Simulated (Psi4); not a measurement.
**Energy and gradient calculation of BH3**

The run: energy and gradient calculation of BH3, SMILES B. Method and program: HF/6-311+G**, RHF (Psi4 1.11).

The geometry comes from this level: PBE0-D4/def2-TZVP.

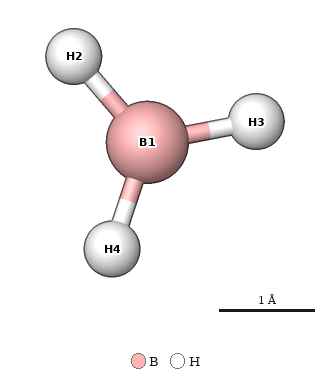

**Figure 1.** The structure as given in the input (ball-and-stick view, seen at a tilt; atoms are numbered from 1 in the order of the input).

### The input (calc.in)
```
memory 1.6 GB

molecule {
  0 1
  B
  H 1 r2
  H 1 r3 2 a3
  H 1 r4 2 a4 3 d4

  r2 = 1.193489
  r3 = 1.193493
  a3 = 120.00312
  r4 = 1.193451
  a4 = 119.99514
  d4 = 179.98694
  symmetry c1
}

set basis 6-311+G**
set reference rhf
set puream true
set e_convergence 1e-09
set d_convergence 1e-08
set scf_type pk

energy_value, wavefunction = gradient('scf', return_wfn=True)
oeprop(wavefunction, 'MULLIKEN_CHARGES', 'LOWDIN_CHARGES', 'MAYER_INDICES', title='SCF')
```

Hardware: 1 thread of Intel Xeon @ 2.50GHz (Skylake/Cascade Lake), 128 GiB of memory available, shared host.

Run as:
```bash
psi4 -n 1 calc.in calc.out
```

### Output
```
Psi4 1.11 release

gradient() will perform analytic gradient computation.

   => Loading Basis Set <=

    Name: 6-311+G**
    Role: ORBITAL
    Keyword: BASIS

         ---------------------------------------------------------
                                   SCF
                              RHF Reference
                        1 Threads,   1525 MiB Core
         ---------------------------------------------------------

  ==> Geometry <==

    Molecular point group: c1
    Full point group: C1

    Geometry (in Angstrom), charge = 0, multiplicity = 1:

       Center              X                  Y                   Z               Mass
    ------------   -----------------  -----------------  -----------------  -----------------
         B           -0.000016920705     0.000003354634    -0.000003475260    11.009305360000
         H           -0.000016920705     0.000003354634     1.193485524740     1.007825032230
         H           -0.000016920705     1.033566114944    -0.596806258054     1.007825032230
         H            0.000218680242    -1.033606115016    -0.596641303547     1.007825032230

  Running in c1 symmetry.

  Rotational constants: A =      7.82926  B =      7.82821  C =      3.91437 [cm^-1]
  Rotational constants: A = 234715.30073  B = 234683.74523  C = 117349.76176 [MHz]
  Nuclear repulsion =    7.418840106720390

  Charge       = 0
  Multiplicity = 1
  Electrons    = 8
  Nalpha       = 4
  Nbeta        = 4

  ==> Algorithm <==

  SCF Algorithm Type is PK.
  DIIS enabled.
  MOM disabled.
  Fractional occupation disabled.
  Guess Type is SAD.
  Energy threshold   = 1.00e-09
  Density threshold  = 1.00e-08
  Integral threshold = 1.00e-12

  ==> Primary Basis <==

  Basis Set: 6-311+G**
    Blend: 6-311+G**
    Number of shells: 22
    Number of basis functions: 40
    Number of Cartesian functions: 41
    Spherical Harmonics?: true
    Max angular momentum: 2

  ==> Integral Setup <==

  Using in-core PK algorithm.
   Calculation information:
      Number of atoms:                   4
      Number of AO shells:              22
      Number of primitives:             37
      Number of atomic orbitals:        41
      Number of basis functions:        40

      Integral cutoff                 1.00e-12
      Number of threads:                 1

  Performing in-core PK
  Using 673220 doubles for integral storage.
  We computed 32131 shell quartets total.
  Whereas there are 32131 unique shell quartets.

  ==> DiskJK: Disk-Based J/K Matrices <==

    J tasked:                  Yes
    K tasked:                  Yes
    wK tasked:                  No
    Memory [MiB]:             1144
    Schwarz Cutoff:          1E-12

  Minimum eigenvalue in the overlap matrix is 1.3071840835E-02.
  Reciprocal condition number of the overlap matrix is 2.3920665291E-03.
    Using symmetric orthogonalization.

  ==> Pre-Iterations <==

  SCF Guess: Superposition of Atomic Densities via on-the-fly atomic UHF (no occupation information).

   -------------------------
    Irrep   Nso     Nmo
   -------------------------
     A         40      40
   -------------------------
    Total      40      40
   -------------------------

  ==> Iterations <==

                        Total Energy        Delta E     RMS |[F,P]|

   @RHF iter SAD:   -25.65443324486163   -2.56544e+01   0.00000e+00
   @RHF iter   1:   -26.38990662548531   -7.35473e-01   2.18784e-03 DIIS/ADIIS
   @RHF iter   2:   -26.39647048031548   -6.56385e-03   5.10567e-04 DIIS/ADIIS
   @RHF iter   3:   -26.39697897318973   -5.08493e-04   1.14151e-04 DIIS/ADIIS
   @RHF iter   4:   -26.39700957651812   -3.06033e-05   1.69245e-05 DIIS
   @RHF iter   5:   -26.39701027460865   -6.98091e-07   1.35248e-06 DIIS
   @RHF iter   6:   -26.39701027916782   -4.55917e-09   1.16461e-07 DIIS
   @RHF iter   7:   -26.39701027919782   -3.00062e-11   1.03154e-08 DIIS
   @RHF iter   8:   -26.39701027919801   -1.91847e-13   1.14547e-09 DIIS
  Energy and wave function converged.

  ==> Post-Iterations <==

    Orbital Energies [Eh]
    ---------------------

    Doubly Occupied:

       1A     -7.614011     2A     -0.703870     3A     -0.497656
       4A     -0.497645

    Virtual:

       5A      0.037293     6A      0.068109     7A      0.083137
       8A      0.083138     9A      0.136660    10A      0.245809
      11A      0.245815    12A      0.256021    13A      0.434695
      14A      0.434699    15A      0.501933    16A      0.557044
      17A      0.708160    18A      0.708177    19A      0.743002
      20A      0.977146    21A      0.977154    22A      1.259871
      23A      1.312502    24A      1.312539    25A      1.611000
      26A      1.824570    27A      1.999082    28A      1.999120
      29A      2.115051    30A      2.115118    31A      2.172143
      32A      2.280649    33A      2.280700    34A      2.506888
      35A      2.843836    36A      2.843874    37A      3.029758
      38A      3.029818    39A      3.092072    40A     15.367360

    Final Occupation by Irrep:
              A
    DOCC [     4 ]
    NA   [     4 ]
    NB   [     4 ]

  @RHF Final Energy:   -26.39701027919801

   => Energetics <=

    Nuclear Repulsion Energy =              7.4188401067203902
    One-Electron Energy =                 -49.0053369675640766
    Two-Electron Energy =                  15.1894865816456726
    Total Energy =                        -26.3970102791980139

Computation Completed

Properties will be evaluated at   0.000000,   0.000000,   0.000000 [a0]

Properties computed using the SCF density matrix

 Multipole Moments:

 ------------------------------------------------------------------------------------
     Multipole            Electronic (a.u.)      Nuclear  (a.u.)        Total (a.u.)
 ------------------------------------------------------------------------------------

 L = 1.  Multiply by 2.5417464519 to convert [e a0] to [Debye]
 Dipole X            :         -0.0002687            0.0001894           -0.0000792
 Dipole Y            :          0.0000340           -0.0000376           -0.0000036
 Dipole Z            :         -0.0000560            0.0000389           -0.0000171
 Magnitude           :                                                    0.0000812

 ------------------------------------------------------------------------------------

	total time  =          1 seconds =       0.02 minutes

         ------------------------------------------------------------
                                   SCF GRAD
         ------------------------------------------------------------

  ==> Geometry <==

    Molecular point group: c1
    Full point group: C1

    Geometry (in Angstrom), charge = 0, multiplicity = 1:

       Center              X                  Y                   Z               Mass
    ------------   -----------------  -----------------  -----------------  -----------------
         B           -0.000016920705     0.000003354634    -0.000003475260    11.009305360000
         H           -0.000016920705     0.000003354634     1.193485524740     1.007825032230
         H           -0.000016920705     1.033566114944    -0.596806258054     1.007825032230
         H            0.000218680242    -1.033606115016    -0.596641303547     1.007825032230

  Nuclear repulsion =    7.418840106720390

  ==> Basis Set <==

  Basis Set: 6-311+G**
    Blend: 6-311+G**
    Number of shells: 22
    Number of basis functions: 40
    Number of Cartesian functions: 41
    Spherical Harmonics?: true
    Max angular momentum: 2

  ==> DirectJKGrad: Integral-Direct SCF Gradients <==

    Gradient:                    1
    J tasked:                  Yes
    K tasked:                  Yes
    wK tasked:                  No
    Integrals threads:           1
    Schwarz Cutoff:          1E-12

  -Total Gradient:
     Atom            X                  Y                   Z
    ------   -----------------  -----------------  -----------------
       1       -0.000020055506    -0.000009140398    -0.000010394190
       2        0.000006535031    -0.000006362514     0.002305628487
       3        0.000006534328     0.001998982479    -0.001155950542
       4        0.000006986147    -0.001983479567    -0.001139283754

	total time  =          0 seconds =       0.00 minutes

Properties will be evaluated at   0.000000,   0.000000,   0.000000 [a0]

Properties computed using the SCF density matrix

  Mulliken Charges: (a.u.)
   Center  Symbol    Alpha    Beta     Spin     Total
       1     B     2.42947  2.42947  0.00000  0.14106
       2     H     0.52351  0.52351  0.00000 -0.04702
       3     H     0.52351  0.52351  0.00000 -0.04702
       4     H     0.52351  0.52351  0.00000 -0.04702

   Total alpha =  4.00000, Total beta =  4.00000, Total charge = -0.00000

  Lowdin Charges: (a.u.)
   Center  Symbol    Alpha    Beta     Spin     Total
       1     B     2.44086  2.44086  0.00000  0.11827
       2     H     0.51971  0.51971  0.00000 -0.03942
       3     H     0.51971  0.51971  0.00000 -0.03942
       4     H     0.51971  0.51971  0.00000 -0.03943

  Total alpha =  4.00000, Total beta =  4.00000, Total charge = -0.00000

  Mayer Bond Indices:

  Irrep: 1 Size: 4 x 4

                 1                   2                   3                   4

    1     0.00000000000000     0.99165156494329     0.99165206521464     0.99164782716103
    2     0.99165156494329     0.00000000000000    -0.01443447811697    -0.01444039147464
    3     0.99165206521464    -0.01443447811697     0.00000000000000    -0.01443599551144
    4     0.99164782716103    -0.01444039147464    -0.01443599551144     0.00000000000000

  Atomic Valences:

 #  #
 Irrep: 1
      1:    2.974951457318964
      2:    0.962776695351693
      3:    0.962781591586230
      4:    0.962771440174953

    Psi4 run time: 0:00:01.14
```

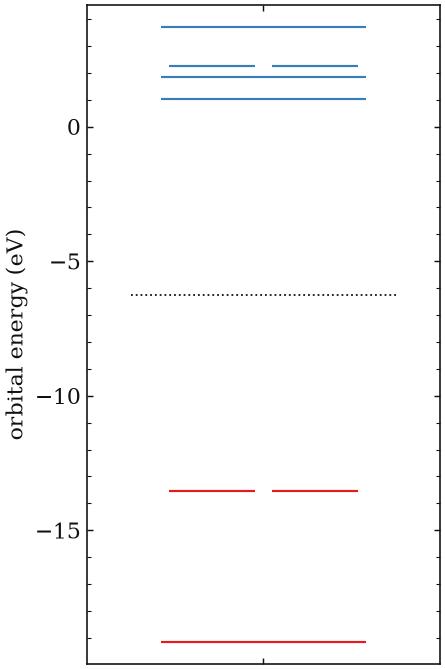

**Figure 2.** Orbital energies near the frontier; the dotted line parts filled from empty levels, and levels within 0.02 eV of each other stand side by side. Highest filled −13.54 eV, lowest empty 1.01 eV, 14.55 eV apart.

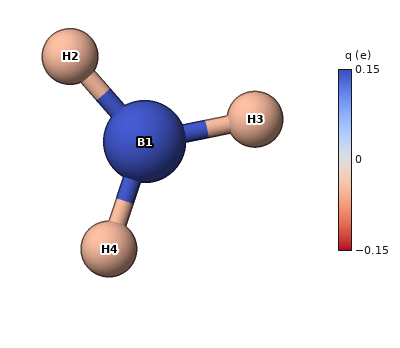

**Figure 3.** Mulliken charges, as the colour of each atom (ball-and-stick view, seen on its broad side; atoms are numbered from 1 in the order of the input). By element: B +0.14 and H −0.05 e.

### Results in brief

```json
{"quantity": "outcome", "value": "converged"}
{"quantity": "total energy", "value": "−26.397010 hartree"}
{"quantity": "basis functions", "value": "40"}
{"quantity": "largest force", "value": "0.119 eV/Å"}
{"quantity": "HOMO", "value": "−13.54 eV"}
{"quantity": "LUMO", "value": "1.01 eV"}
{"quantity": "dipole moment", "value": "0.00 D"}
{"quantity": "wall time", "value": "3.3 s"}
{"quantity": "peak memory", "value": "0.2 GiB"}
```
